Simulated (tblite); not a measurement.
## Run report: C$_{21}$H$_{16}$Si, frequency calculation

The run: frequency calculation of C$_{21}$H$_{16}$Si, SMILES c1ccc2cc3c(ccc4ccccc43)cccc-2c[siH]c1. Method and program: GFN2-xTB harmonic vibrations, gas phase (tblite 0.8.0).

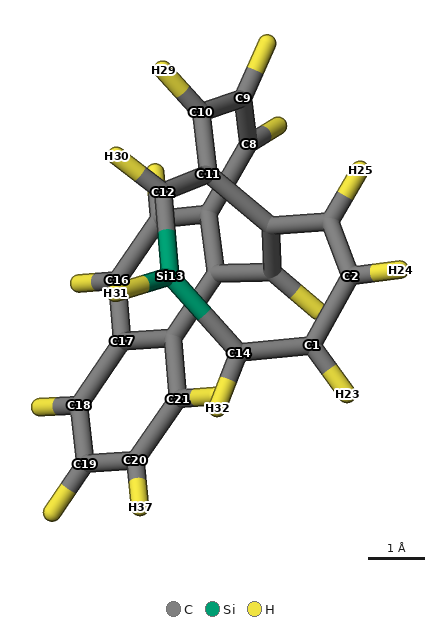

The structure as given in the input (stick view, seen at a tilt; atoms are numbered from 1 in the order of the input).

## The input
```
{"job": {"kind": "ir", "xc": "GFN2-xTB", "basis": "xTB"}, "charge": 0, "multiplicity": 1}
C      2.184839     3.000738     0.525638
C      2.768439     2.232427     1.607105
C      2.510486     0.950628     1.871876
C      1.466183     0.139917     1.236201
C      0.173961     0.422753     1.341796
C     -0.887522    -0.432481     0.787950
C     -1.094257    -1.697120     1.298193
C     -0.222113    -2.330034     2.297863
C      1.068524    -2.629611     2.123093
C      1.864851    -2.276917     0.964771
C      1.972724    -1.026861     0.465334
C      2.644522    -0.684144    -0.742418
Si     2.670758     0.956682    -1.426859
C      2.069884     2.580077    -0.741433
C     -2.201325    -2.451583     0.851223
C     -3.041239    -1.977113    -0.111949
C     -2.831373    -0.704158    -0.682070
C     -3.668100    -0.189161    -1.691875
C     -3.446984     1.052266    -2.218603
C     -2.374109     1.830944    -1.759659
C     -1.541995     1.357223    -0.784156
C     -1.747250     0.082568    -0.215283
H      1.894573     4.015526     0.782935
H      3.469964     2.776059     2.230546
H      3.063093     0.444196     2.654417
H     -0.151165     1.305910     1.880238
H     -0.737015    -2.708243     3.173279
H      1.553131    -3.263008     2.859702
H      2.406706    -3.088879     0.494583
H      3.006276    -1.510488    -1.342517
H      3.257132     1.168102    -2.750403
H      1.638663     3.271453    -1.460468
H     -2.364758    -3.428190     1.285942
H     -3.878259    -2.568707    -0.454950
H     -4.487909    -0.799406    -2.044261
H     -4.094773     1.441996    -2.990112
H     -2.213878     2.811385    -2.185179
H     -0.706891     1.949646    -0.437916
```

The first line tells a small driver script what to run in tblite; the rest is the geometry in Å.

Run as:
```bash
OMP_NUM_THREADS=2 python <driver script> task.json out
```

## Output
```
mode    cm-1     km/mol
  1      34.2      0.16
  2      43.8      0.45
  3      57.5      0.07
  4      81.9      1.02
  5      97.4      0.22
  6     134.5      0.55
  7     161.3      0.21
  8     174.2      2.49
  9     177.3      0.28
 10     195.8      3.41
 11     211.6      4.92
 12     257.2      2.81
 13     273.7      2.94
 14     284.6      0.67
 15     317.9      2.59
 16     336.3      0.97
 17     367.0      5.08
 18     386.1      1.96
 19     400.7     22.08
 20     412.5      4.58
 21     414.8     28.48
 22     437.5      6.96
 23     462.7     14.67
 24     493.5      8.00
 25     501.2      3.03
 26     516.0      1.94
 27     541.6      6.54
 28     556.6      4.77
 29     592.4     11.80
 30     605.5      5.19
 31     625.4      1.53
 32     644.2     10.25
 33     661.9     12.65
 34     675.1     15.00
 35     710.4      2.58
 36     711.6     20.53
 37     716.9     16.20
 38     726.6      8.91
 39     747.6      7.61
 40     753.7     19.26
 41     765.8     38.73
 42     777.4      3.82
 43     788.7      1.27
 44     804.4      9.63
 45     828.0     14.14
 46     837.7     14.91
 47     847.4     10.03
 48     868.4      2.55
 49     875.7      1.02
 50     895.3      0.67
 51     903.4      4.80
 52     911.9      0.44
 53     918.7      0.21
 54     921.5      0.79
 55     926.1      0.05
 56     955.3      3.46
 57     991.0      9.52
 58    1020.9     28.67
 59    1043.0      6.25
 60    1082.1      0.29
 61    1093.6      0.67
 62    1115.2      2.73
 63    1168.4      0.77
 64    1174.5      0.98
 65    1179.3      0.21
 66    1191.4      1.08
 67    1194.5      0.23
 68    1201.1      1.64
 69    1215.2      0.40
 70    1224.6      0.51
 71    1229.7      0.03
 72    1244.2      4.71
 73    1254.9      3.20
 74    1314.3      3.34
 75    1325.8     51.65
 76    1329.4      4.31
 77    1340.4     32.87
 78    1370.1      3.18
 79    1372.2      2.90
 80    1383.4      0.63
 81    1392.8      5.37
 82    1420.2      1.91
 83    1464.1      2.14
 84    1503.5      0.97
 85    1560.5      2.61
 86    1592.3     41.60
 87    1599.1      6.68
 88    1602.3     67.76
 89    1611.3      0.18
 90    1654.1     15.66
 91    1658.3      5.00
 92    1712.8      2.84
 93    2266.3    356.49
 94    2991.7     13.04
 95    3003.1     76.77
 96    3007.3     52.71
 97    3020.3     45.41
 98    3021.2     24.47
 99    3022.6     15.12
100    3030.6     84.01
101    3034.1     80.26
102    3037.7     68.80
103    3062.9     10.37
104    3066.2      6.19
105    3068.8      9.26
106    3076.6     79.28
107    3078.8     93.56
108    3087.6     75.57
```

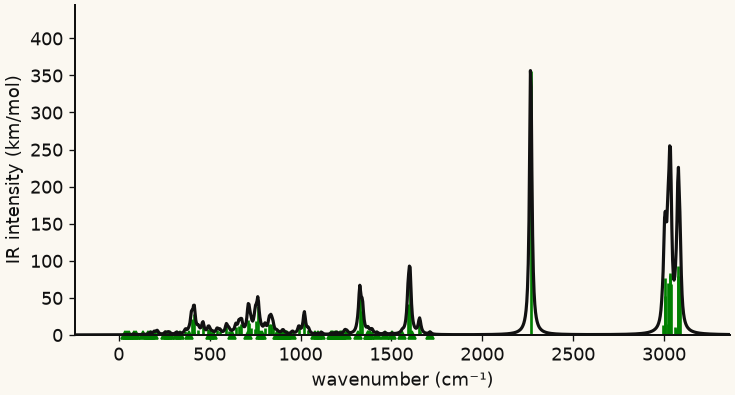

Harmonic infrared spectrum, unscaled: sticks (degenerate modes added up, dark ones marked on the axis) with a Lorentzian envelope of 16 cm⁻¹ full width, scaled to the tallest stick. 108 modes from 34 to 3088 cm⁻¹, none imaginary. The strongest line is at 2266 cm⁻¹ (356 km/mol).

## Key numbers

```tsv
quantity	value
outcome	converged
total energy	−1488.4142 eV
zero-point energy	180.1720 kcal/mol
hardware	2 CPU threads, shared host
wall time	9.1 s (CPU time 11 s)
peak memory	0.18 GiB
```

Hardware used: 2 threads of Intel Xeon 6975P-C. The machine was shared with other jobs.
